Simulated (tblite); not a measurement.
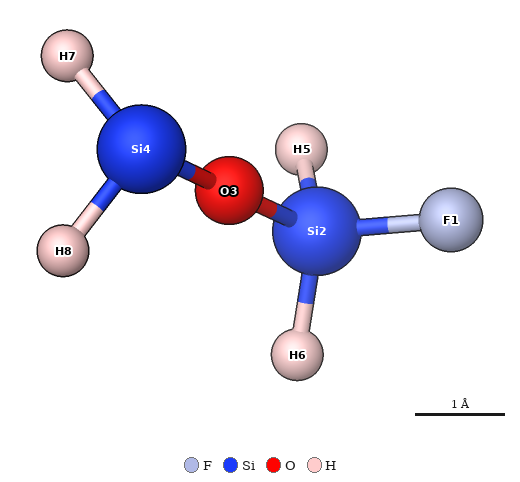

The structure as given in the input (ball-and-stick view, seen at a tilt; atoms are numbered from 1 in the order of the input). Bond lengths as drawn: F–Si 1.59 Å, H–Si 1.44 to 1.47 Å and O–Si 1.65 to 1.67 Å.

## Frequency calculation of Si2H4OF

The run: frequency calculation of Si2H4OF, multiplicity 2. Method and program: GFN1-xTB, U-SCC (tblite 0.8.0).

The geometry was optimised with GFN1-xTB.

### Input file (calc.py)
```python
import json
import numpy as np
from tblite.interface import Calculator
from tblite.interface import symbols_to_numbers
from ase.data import atomic_masses

symbols = list(map(str, np.loadtxt("start.xyz", skiprows=2, usecols=0, dtype=str, ndmin=1)))
numbers = np.array(symbols_to_numbers(symbols))
positions = np.loadtxt("start.xyz", skiprows=2, usecols=(1, 2, 3), ndmin=2) / 0.5291772

calc = Calculator("GFN1-xTB", numbers, positions, charge=0, uhf=1)
calc.set("verbosity", 0)
calc.set("accuracy", 0.01)
calc.add("spin-polarization", 1.0)
wfn = calc.singlepoint()
h = 0.005  # bohr
n = positions.size
H, D = np.zeros((n, n)), np.zeros((n, 3))
for a in range(n):
    g, d = [], []
    for sign in (1, -1):
        x = positions.ravel().copy()
        x[a] += sign * h
        calc.update(x.reshape(-1, 3))
        y = calc.singlepoint()
        g.append(y.get('gradient').ravel())
        d.append(y.get('dipole'))
    H[a], D[a] = (g[0] - g[1]) / (2 * h), (d[0] - d[1]) / (2 * h)
mass = np.repeat(atomic_masses[numbers], 3)
H = (H + H.T) / 2 / np.sqrt(np.outer(mass, mass))
# project out translations and rotations
com = positions - atomic_masses[numbers] @ positions / atomic_masses[numbers].sum()
T = [np.tile(v, len(numbers)) for v in np.eye(3)] + [np.cross(com, v).ravel() for v in np.eye(3)]
U, sv, _ = np.linalg.svd((np.array(T) * np.sqrt(mass)).T)
Q = U[:, (sv > 1e-3 * sv.max()).sum():]
w, V = np.linalg.eigh(Q.T @ H @ Q)
freq = np.sign(w) * np.sqrt(np.abs(w)) * 5140.487
inten = (((Q @ V).T / np.sqrt(mass)) @ D) ** 2
inten = inten.sum(axis=1) * 974.88
print(f"E = {wfn.get('energy'):.8f} Eh, max gradient {np.abs(wfn.get('gradient')).max():.2e} Eh/bohr")
print("mode   frequency/cm^-1   IR/(km/mol)")
for i, (v, s) in enumerate(zip(freq, inten), 1):
    print(f"{i:4d} {v:14.2f} {s:14.3f}")
zpe = freq[freq > 0].sum() / 2 / 219474.63
print(f"imaginary modes: {(freq < -10).sum()}, zero-point energy {zpe:.6f} Eh = {zpe * 2625.4996:.4f} kJ/mol")
out = {k: np.asarray(wfn.get(k)).tolist() for k in ("energy", "gradient", "charges", "dipole", "orbital-energies", "orbital-occupations")}
out.update(symbols=symbols, positions=(positions * 0.529177210903).tolist(), frequencies=freq.tolist(), intensities=inten.tolist(), zpe=zpe)
json.dump(out, open("results.json", "w"))
```

### File start.xyz
```
8
start geometry
F     -0.227561     2.194399     1.214647
Si     0.438910     1.297315     0.090685
O     -0.205759    -0.223864     0.127579
Si    -0.862650    -1.757818     0.172047
H      0.089955     1.905865    -1.164738
H      1.833823     1.205585     0.428239
H     -1.362875    -1.977563    -1.188764
H      0.296147    -2.643930     0.320305
```

Run on 1 thread of Intel Xeon @ 2.70GHz, 189 GiB of memory available, shared host.

Command:
```bash
python calc.py
```

### Log
```
E = -15.88153205 Eh, max gradient 2.42e-05 Eh/bohr
mode   frequency/cm^-1   IR/(km/mol)
   1          35.70          3.611
   2         121.24          4.068
   3         168.84          5.250
   4         280.78         29.239
   5         505.63         15.185
   6         579.08        179.434
   7         617.46        156.398
   8         659.00         15.995
   9         689.18        352.373
  10         788.32        243.653
  11         823.66        257.331
  12         845.94        218.433
  13         852.13        325.888
  14         996.71        572.768
  15        2082.96        489.787
  16        2083.92        151.095
  17        2282.28        293.611
  18        2289.64         62.613
imaginary modes: 0, zero-point energy 0.038051 Eh = 99.9030 kJ/mol
```

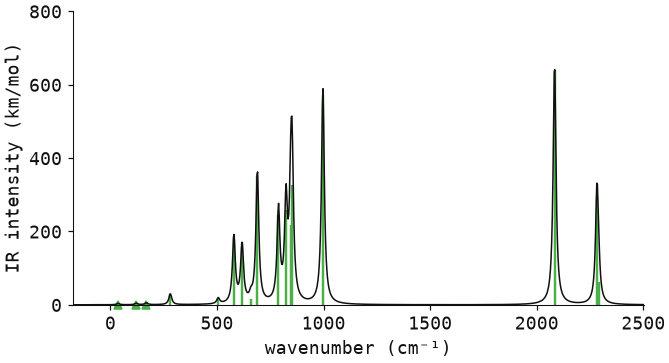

Harmonic infrared spectrum, unscaled: sticks (degenerate modes added up, dark ones marked on the axis) with a Lorentzian envelope of 16 cm⁻¹ full width, scaled to the tallest stick. 18 modes from 36 to 2290 cm⁻¹, none imaginary. The strongest line is at 2083 cm⁻¹ (641 km/mol).

### Summary

```json
{"quantity": "outcome", "value": "converged"}
{"quantity": "total energy", "value": "−15.881532 hartree"}
{"quantity": "basis functions", "value": "34"}
{"quantity": "largest force", "value": "0.001 eV/Å"}
{"quantity": "zero-point energy", "value": "0.038051 hartree"}
{"quantity": "dipole moment", "value": "0.97 D"}
{"quantity": "wavenumbers, lowest and highest", "value": "36 and 2290 cm⁻¹"}
{"quantity": "wall time", "value": "0.67 s"}
{"quantity": "peak memory", "value": "0.068 GiB"}
```
